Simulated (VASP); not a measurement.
## GaSb (F-43m) under uniaxial stress along [001]

Strain engineering needs slopes: what does uniaxial stress along [001] do to the lattice and the band edges of GaSb?

Program: VASP 6.6.1. Level of theory: PBEsol; plane waves and PAW (Ga_d, Sb), in the first sound run; inputs show where later runs differ. Results are calculated unless marked as measured.

### 1. The structure

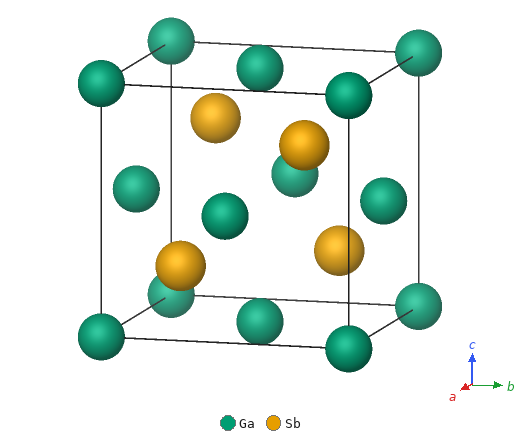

The cell as given, slightly off an axis (gallium teal, antimony orange). This picture shows the conventional cell, with its axes. Some periodic images of atoms are drawn too.

As a file:

```cif
data_structure
_symmetry_space_group_name_H-M 'P 1'
_symmetry_Int_Tables_number 1
_cell_length_a 4.3105
_cell_length_b 4.3105
_cell_length_c 4.3105
_cell_angle_alpha 60.000
_cell_angle_beta 60.000
_cell_angle_gamma 60.000
_cell_volume 56.63
loop_
_atom_site_label
_atom_site_type_symbol
_atom_site_fract_x
_atom_site_fract_y
_atom_site_fract_z
_atom_site_occupancy
Ga1 Ga 0.00000 0.00000 0.00000 1
Sb2 Sb 0.25000 0.25000 0.25000 1
```

### 2. Relax the crystal, PBEsol

The series starts from the cell that this level prefers, so that zero strain is near zero stress.

Level: PBEsol; plane waves and PAW (Ga_d, Sb).

Input file INCAR:

```
SYSTEM = GaSb
PREC = Accurate
ENCUT = 450
EDIFF = 1E-07
NELM = 120
ISMEAR = 0
SIGMA = 0.02
LREAL = .FALSE.
ALGO = Normal
GGA = PS
NBANDS = 15
LASPH = .TRUE.
LORBIT = 11
LWAVE = .FALSE.
LCHARG = .FALSE.
KPAR = 12
IBRION = 2
NSW = 40
ISIF = 3
EDIFFG = -0.005
POTIM = 0.4
```

Input file POSCAR:

```
GaSb
1.0
    0.0000000000      3.0480000000      3.0480000000
    3.0480000000      0.0000000000      3.0480000000
    3.0480000000      3.0480000000      0.0000000000
Ga Sb
1 1
Direct
    0.0000000000      0.0000000000      0.0000000000
    0.2500000000      0.2500000000      0.2500000000
```

Input file KPOINTS:

```
Automatic mesh
0
Gamma
9 9 9
0 0 0
```

Potentials, in the order of the species: Ga_d and Sb (PBE family, release 64).

Launch:

```
$ mpirun -np 12 vasp_std
```

Log:

```text
[banner, memory and clock lines left out]
running   12 mpi-ranks, on    1 nodes
[...]
|                                                                             |
|           W    W    AA    RRRRR   N    N  II  N    N   GGGG   !!!           |
|           W    W   A  A   R    R  NN   N  II  NN   N  G    G  !!!           |
|           W    W  A    A  R    R  N N  N  II  N N  N  G       !!!           |
|           W WW W  AAAAAA  RRRRR   N  N N  II  N  N N  G  GGG   !            |
|           WW  WW  A    A  R   R   N   NN  II  N   NN  G    G                |
|           W    W  A    A  R    R  N    N  II  N    N   GGGG   !!!           |
|                                                                             |
|     For optimal performance we recommend to set                             |
|       NCORE = 2 up to number-of-cores-per-socket                            |
|     NCORE specifies how many cores store one orbital (NPAR=cpu/NCORE).      |
|     This setting can greatly improve the performance of VASP for DFT.       |
[...]
DAV:  13    -0.815028012923E+01    0.19904E-07   -0.42437E-08   910   0.145E-03
   1 F= -.81502801E+01 E0= -.81502785E+01  d E =-.815028E+01
[...]
N       E                     dE             d eps       ncg     rms          rms(c)
DAV:   1    -0.816106315448E+01   -0.10783E-01   -0.13185E-01  1316   0.603E+00    0.575E-01
DAV:   2    -0.815304126619E+01    0.80219E-02   -0.14385E-02  1295   0.220E+00    0.264E-01
DAV:   3    -0.815105582165E+01    0.19854E-02   -0.21951E-03  1330   0.753E-01    0.596E-02
DAV:   4    -0.815084330748E+01    0.21251E-03   -0.23662E-04  1220   0.204E-01    0.201E-02
DAV:   5    -0.815082408147E+01    0.19226E-04   -0.14867E-05  1317   0.457E-02    0.562E-03
DAV:   6    -0.815082352652E+01    0.55495E-06   -0.22602E-06  1323   0.248E-02    0.246E-03
DAV:   7    -0.815082362906E+01   -0.10254E-06   -0.24118E-07  1134   0.556E-03    0.107E-03
DAV:   8    -0.815082367722E+01   -0.48162E-07   -0.26029E-08   721   0.125E-03
   2 F= -.81508237E+01 E0= -.81508002E+01  d E =-.543548E-03
 trial-energy change:   -0.000544  1 .order   -0.000568   -0.001140    0.000003
 step:   0.9969(harm=  0.9973)  dis= 0.00000  next Energy=    -8.150824 (dE=-0.544E-03)
 reached required accuracy - stopping structural energy minimisation
```

The job ended after 6 s (12 MPI ranks of Intel Xeon 6975P-C (Granite Rapids), shared host; peak memory 2.3 GiB; 53 s of CPU time).

Lines that name or quote the potential files are left out of all logs, and their timing lines are given in words.

Parts of OUTCAR (step 2):

```text
  Total       -0.0003826     -0.0003826     -0.0003826     -0.0000000      0.0000000      0.0000000
  in kB       -0.0107369     -0.0107369     -0.0107369     -0.0000000      0.0000000      0.0000000
  external PRESSURE =      -0.0107369 kB  Pullay stress =       0.0000000 kB

 POSITION                                       TOTAL-FORCE (eV/Angst)
 -----------------------------------------------------------------------------------
      0.00000      3.05625      3.05625        -0.000000     -0.000000      0.000000
      1.52813      1.52813      1.52813         0.000000      0.000000     -0.000000
 -----------------------------------------------------------------------------------
    total drift:                                0.000000      0.000000      0.000000

  FREE ENERGIE OF THE ION-ELECTRON SYSTEM (eV)
  ---------------------------------------------------
  free  energy   TOTEN  =        -8.1508236772 eV

  energy  without entropy=       -8.1507766538  energy(sigma->0) =       -8.15080017

 reached required accuracy - stopping structural energy minimisation

[... 3 further parts left out ...]
[key lines of the parts left out:]
E-fermi :   4.7709
```

Read from the output:

| Property | Result |
| --- | --- |
| energy(sigma→0) of the program | -8.1508 eV |
| stress, compression positive | xx, yy, zz 0.00, 0.00, 0.00 GPa |
| volume | 57.095 Å³ |
| ionic steps | 2 |

### 3. Strain across the axis, PBEsol

One member in full: the axis is strained by -1 %, and the two directions across it are strained alike until their mean stress is under 0.012 GPa or five steps are spent.

This step took 2 runs, each at a new trial strain with the atoms of the one before; the last is shown.

Level: PBEsol; plane waves and PAW (Ga_d, Sb); cell typed or built by script.

Changes to INCAR since step 2:

```diff
@@ -15,7 +15,7 @@
 LCHARG = .FALSE.
-KPAR = 12
-IBRION = 2
-NSW = 40
-ISIF = 3
-EDIFFG = -0.005
-POTIM = 0.4
+KPAR = 3
+IBRION = 1
+NSW = 25
+ISIF = 2
+EDIFFG = -0.004
+POTIM = 0.3
```

Input file POSCAR:

```
GaSb
1.0
    0.0000000000      3.0666082090      3.0256900640
    3.0666082090      0.0000000000      3.0256900640
    3.0666082090      3.0666082090      0.0000000000
Ga Sb
1 1
Direct
    0.0000000000      0.0000000000      0.0000000000
    0.2500000000      0.2500000000      0.2500000000
```

KPOINTS is that of step 2.

Launch:

```
$ mpirun -np 3 vasp_std
```

Log:

```text
[banner, memory and clock lines left out]
running    3 mpi-ranks, on    1 nodes
[...]
[... a notice as in an earlier step ...]

 LDA part: xc-table for (Slater+PW92), standard interpolation
 POSCAR, INCAR and KPOINTS ok, starting setup
[...]
entering main loop
       N       E                     dE             d eps       ncg     rms          rms(c)
DAV:   1     0.772349551760E+02    0.77235E+02   -0.81773E+03  2282   0.136E+03
DAV:   2    -0.226682932120E+01   -0.79502E+02   -0.76792E+02  2572   0.289E+02
DAV:   3    -0.814700882836E+01   -0.58802E+01   -0.58660E+01  2712   0.657E+01
DAV:   4    -0.824887873145E+01   -0.10187E+00   -0.10186E+00  2725   0.975E+00
[...]
DAV:  10    -0.814996798188E+01    0.57731E-05   -0.21093E-05  3019   0.428E-02    0.960E-03
DAV:  11    -0.814997782888E+01   -0.98470E-05   -0.12281E-05  2579   0.249E-02    0.498E-03
DAV:  12    -0.814997792885E+01   -0.99971E-07   -0.46857E-07  2964   0.712E-03
   1 F= -.81499779E+01 E0= -.81499656E+01  d E =-.814998E+01
 BRION: g(F)=  0.158E-46 g(S)=  0.000E+00
 reached required accuracy - stopping structural energy minimisation
```

Wall time 9.6 s (3 MPI ranks); peak memory 0.59 GiB.

OUTCAR, selected parts (step 3):

```text
  Total       -0.0025132     -0.0025132      0.1932193      0.0000000      0.0000000      0.0000000
  in kB       -0.0707556     -0.0707556      5.4398888      0.0000000      0.0000000      0.0000000
  external PRESSURE =       1.7661259 kB  Pullay stress =       0.0000000 kB

 POSITION                                       TOTAL-FORCE (eV/Angst)
 -----------------------------------------------------------------------------------
      0.00000      0.00000      0.00000        -0.000000     -0.000000      0.000000
      1.53330      1.53330      1.51285         0.000000      0.000000      0.000000
 -----------------------------------------------------------------------------------
    total drift:                                0.000000      0.000000     -0.000001

  FREE ENERGIE OF THE ION-ELECTRON SYSTEM (eV)
  ---------------------------------------------------
  free  energy   TOTEN  =        -8.1499779288 eV

  energy  without entropy=       -8.1499533202  energy(sigma->0) =       -8.14996562

[... 1 part as in an earlier step ...]

[... 3 further parts left out ...]
[key lines of the parts left out:]
E-fermi :   4.8335
```

Numbers from this step:

* energy(sigma→0) of the program: -8.1500 eV
* stress, compression positive: xx, yy, zz -0.01, -0.01, 0.54 GPa
* ionic steps: 1

### 4. Band edges, TB-mBJ with spin-orbit coupling

Short lines in KPOINTS_OPT sample the zone centre along and across the axis, for masses, and the other valleys.

Level: TB-mBJ, spin-orbit coupling; plane waves and PAW (Ga_d, Sb); cell typed or built by script.

Input file INCAR:

```
SYSTEM = GaSb
PREC = Accurate
ENCUT = 450
EDIFF = 1E-06
NELM = 150
ISMEAR = 0
SIGMA = 0.02
LREAL = .FALSE.
ALGO = Normal
METAGGA = MBJ
LASPH = .TRUE.
LNONCOLLINEAR = .TRUE.
MAGMOM = 0 0 0 0 0 0
NBANDS = 28
GGA_COMPAT = .FALSE.
LSORBIT = .TRUE.
LWAVE = .FALSE.
LCHARG = .FALSE.
KPAR = 3
```

POSCAR is that of step 3.

Input file KPOINTS:

```
Automatic mesh
0
Gamma
7 7 7
0 0 0
```

Input file KPOINTS_OPT:

```
Line mode
6
Line-mode
Reciprocal
  0.00000000   0.00000000   0.00000000
  0.02407768   0.02407768   0.00000000

  0.00000000   0.00000000   0.00000000
 -0.00000000  -0.02440329  -0.02440329

  0.31000000   0.31000000   0.00000000
  0.50000000   0.50000000   0.00000000

  0.00000000   0.31000000   0.31000000
  0.00000000   0.50000000   0.50000000

  0.45000000   0.45000000   0.45000000
  0.50000000   0.50000000   0.50000000

  0.45000000   0.00000000   0.00000000
  0.50000000   0.00000000   0.00000000

  0.42500000   0.42500000   0.00000000
  0.42500000   0.44940329   0.02440329

  0.50000000   0.50000000   0.50000000
  0.48274427   0.51725573   0.50000000
```

Launch:

```
$ mpirun -np 3 vasp_ncl
```

Log:

```text
[banner, memory and clock lines left out]
running    3 mpi-ranks, on    1 nodes
[...]
[... a notice as in an earlier step ...]

 LDA part: xc-table for (None), standard interpolation
 POSCAR, INCAR and KPOINTS ok, starting setup
[...]
entering main loop
       N       E                     dE             d eps       ncg     rms          rms(c)
DAV:   1     0.526080052552E+03    0.52608E+03   -0.75334E+03  3344   0.147E+03
DAV:   2     0.423473604235E+03   -0.10261E+03   -0.98644E+02  3620   0.359E+02
DAV:   3     0.411505168993E+03   -0.11968E+02   -0.11821E+02  3824   0.103E+02
DAV:   4     0.411162107330E+03   -0.34306E+00   -0.34227E+00  3904   0.190E+01
[...]
DAV:  26     0.412642561221E+03    0.56429E-05   -0.13166E-10  1640   0.116E-04    0.268E-05
DAV:  27     0.412642569014E+03    0.77936E-05   -0.79406E-11  1640   0.923E-05    0.719E-06
DAV:  28     0.412642569449E+03    0.43488E-06   -0.35677E-11  1628   0.642E-05
   1 F= 0.41264257E+03 E0= 0.41264257E+03  d E =-.336466E-22  mag=     0.0000    -0.0000    -0.0000
 Start KPOINTS_OPT (optional k-point list driver)
k-point batch [1-48\48]
       N       E                     dE             ncg
DAV:   1     0.105168772671E+04   -0.15728E+05     2800
DAV:   2    -0.406138275364E+04   -0.51131E+04     2904
DAV:   3    -0.470952507318E+04   -0.64814E+03     3264
DAV:   4    -0.473090036002E+04   -0.21375E+02     3136
DAV:   5    -0.473145317140E+04   -0.55281E+00     3248
DAV:   6    -0.473148539068E+04   -0.32219E-01     3884
DAV:   7    -0.473148565681E+04   -0.26612E-03     3376
DAV:   8    -0.473148566212E+04   -0.53166E-05     2588
DAV:   9    -0.473148566259E+04   -0.46487E-06     2044
```

Wall time 2.2 min (3 MPI ranks); peak memory 1.3 GiB.

From OUTCAR (step 4):

```text
  LATTYP: Found a body centered tetragonal cell.
 ALAT       =     4.3368389197
 C/A-ratio  =     1.3953435302

 Subroutine GETGRP returns: Found  8 space group operations
 (whereof  8 operations were pure point group operations)

The static configuration has the point symmetry D_2d.

 Found     58 irreducible k-points:

   k-points           NKPTS =     58   k-points in BZ     NKDIM =     58   number of bands    NBANDS=     28

   dimension x,y,z NGX =    30 NGY =   30 NGZ =   30
   dimension x,y,z NGXF=    60 NGYF=   60 NGZF=   60

   ENCUT  =  450.0 eV  33.07 Ry    5.75 a.u.   7.45  7.45  7.50*2*pi/ulx,y,z

   NELECT =      18.0000    total number of electrons

 E-fermi :   5.2469

 k-point     1 :       0.0000    0.0000    0.0000
  band No.  band energies     occupation
    ...
     14       4.4108      1.00000
     15       5.0609      1.00000
     16       5.0609      1.00000
     17       5.1181      1.00000
     18       5.1181      1.00000
     19       5.7787      0.00000
     20       5.7787      0.00000
     21       7.8420      0.00000
     22       7.8420      0.00000
     23       8.0221      0.00000
    ...

 k-point     2 :       0.1429    0.0000    0.0000
  band No.  band energies     occupation
    ...
     14       2.8178      1.00000
     15       4.3658      1.00000
     16       4.3706      1.00000
     17       4.7840      1.00000
     18       4.7848      1.00000
     19       6.5148      0.00000
     20       6.5170      0.00000
     21       8.3095      0.00000
     22       8.3150      0.00000
     23       8.4499      0.00000
    ...

  Total      -69.1433216    -69.1433216    -68.7572193      0.0000000      0.0000000      0.0000000
  in kB    -1946.6586257  -1946.6586257  -1935.7883168      0.0000000      0.0000000      0.0000000
  external PRESSURE =   -1943.0351894 kB  Pullay stress =       0.0000000 kB

 POSITION                                       TOTAL-FORCE (eV/Angst)
 -----------------------------------------------------------------------------------
      0.00000      0.00000      0.00000         0.000000      0.000000      0.000000
      1.53330      1.53330      1.51285        -0.000000     -0.000000     -0.000000
 -----------------------------------------------------------------------------------
    total drift:                                0.000002      0.000002      0.000001

  FREE ENERGIE OF THE ION-ELECTRON SYSTEM (eV)
  ---------------------------------------------------
  free  energy   TOTEN  =       412.6425694493 eV

  energy  without entropy=      412.6425694493  energy(sigma->0) =      412.64256945

 Spin-Orbit-Coupling matrix elements
 Ion:    1  E_soc:     -0.0117263
 Ion:    2  E_soc:     -0.1183407

[... 1 part as in an earlier step ...]

[... 7 further parts left out ...]
```

### 5. Band edges, r2SCAN with spin-orbit coupling

Short lines in KPOINTS_OPT sample the zone centre along and across the axis, for masses, and the other valleys.

Level: r2SCAN, spin-orbit coupling; plane waves and PAW (Ga_d, Sb); cell typed or built by script.

Changes to INCAR since step 4:

```diff
@@ -4,3 +4,3 @@
 EDIFF = 1E-06
-NELM = 150
+NELM = 100
 ISMEAR = 0
@@ -9,3 +9,3 @@
 ALGO = Normal
-METAGGA = MBJ
+METAGGA = R2SCAN
 LASPH = .TRUE.
```

POSCAR is that of step 4.

KPOINTS is that of step 4.

KPOINTS_OPT is that of step 4.

Launch:

```
$ mpirun -np 3 vasp_ncl
```

Log:

```text
[... set-up lines as in an earlier step ...]
 entering main loop
       N       E                     dE             d eps       ncg     rms          rms(c)
DAV:   1     0.824033256765E+02    0.82403E+02   -0.78447E+03  3332   0.153E+03
DAV:   2    -0.259177273344E+02   -0.10832E+03   -0.10426E+03  3620   0.380E+02
DAV:   3    -0.390793572442E+02   -0.13162E+02   -0.13005E+02  3876   0.110E+02
DAV:   4    -0.394733020719E+02   -0.39394E+00   -0.39294E+00  3844   0.208E+01
[...]
DAV:  12    -0.376531744038E+02    0.15026E-04   -0.78682E-05  4300   0.140E-01    0.662E-03
DAV:  13    -0.376531714403E+02    0.29634E-05   -0.61016E-06  3424   0.236E-02    0.464E-03
DAV:  14    -0.376531715847E+02   -0.14438E-06   -0.15765E-07  2124   0.405E-03
   1 F= -.37653172E+02 E0= -.37653172E+02  d E =-.392417E-11  mag=    -0.0000     0.0000     0.0000
 Start KPOINTS_OPT (optional k-point list driver)
k-point batch [1-48\48]
       N       E                     dE             ncg
DAV:   1     0.917182959728E+03   -0.15862E+05     2788
DAV:   2    -0.434029204131E+04   -0.52575E+04     2900
DAV:   3    -0.501428546711E+04   -0.67399E+03     3284
DAV:   4    -0.503708811469E+04   -0.22803E+02     3128
DAV:   5    -0.503767345765E+04   -0.58534E+00     3420
DAV:   6    -0.503770232238E+04   -0.28865E-01     3740
DAV:   7    -0.503770259988E+04   -0.27750E-03     3472
DAV:   8    -0.503770260396E+04   -0.40866E-05     2656
DAV:   9    -0.503770260437E+04   -0.40667E-06     2012
```

It took 4.5 min on 3 MPI ranks; peak memory 1.2 GiB; 11 min of CPU time.

OUTCAR, selected parts (step 5):

```text
  Total        0.1842217      0.1842217      0.4159686      0.0000000      0.0000000      0.0000000
  in kB        5.1865713      5.1865713     11.7111652      0.0000000      0.0000000      0.0000000
  external PRESSURE =       7.3614359 kB  Pullay stress =       0.0000000 kB

 POSITION                                       TOTAL-FORCE (eV/Angst)
 -----------------------------------------------------------------------------------
      0.00000      0.00000      0.00000        -0.000000     -0.000000     -0.000000
      1.53330      1.53330      1.51285         0.000000      0.000000      0.000000
 -----------------------------------------------------------------------------------
    total drift:                               -0.000002     -0.000002     -0.000003

  FREE ENERGIE OF THE ION-ELECTRON SYSTEM (eV)
  ---------------------------------------------------
  free  energy   TOTEN  =       -37.6531715847 eV

  energy  without entropy=      -37.6531715847  energy(sigma->0) =      -37.65317158

[... 2 parts as in an earlier step ...]

[... 1 further part left out ...]
[key lines of the parts left out:]
E-fermi :   5.1665
```

This run gave:

```
energy(sigma→0) of the program : -37.6532 eV
stress, compression positive   : xx, yy, zz 0.52, 0.52, 1.17 GPa
```

The run ends at a pressure of 0.74 GPa.

[end of part 1 of 2]

[Lines on the potential files, build, host, timing and source positions are cut from VASP's logs without a mark.]

[Logs are printed without paths, hosts, clocks, repeated set-up lines and the standing remarks that a program may print on its own settings, such as how far it seeks lower states.]

[Hosts, paths, dates, database ids (printed as entryN), source tags and the programs' standing remarks are cut or masked in the printed files.]

[In band tables of VASP the shares of atoms and orbitals are scaled to a sum of 1 inside the atoms' spheres.]
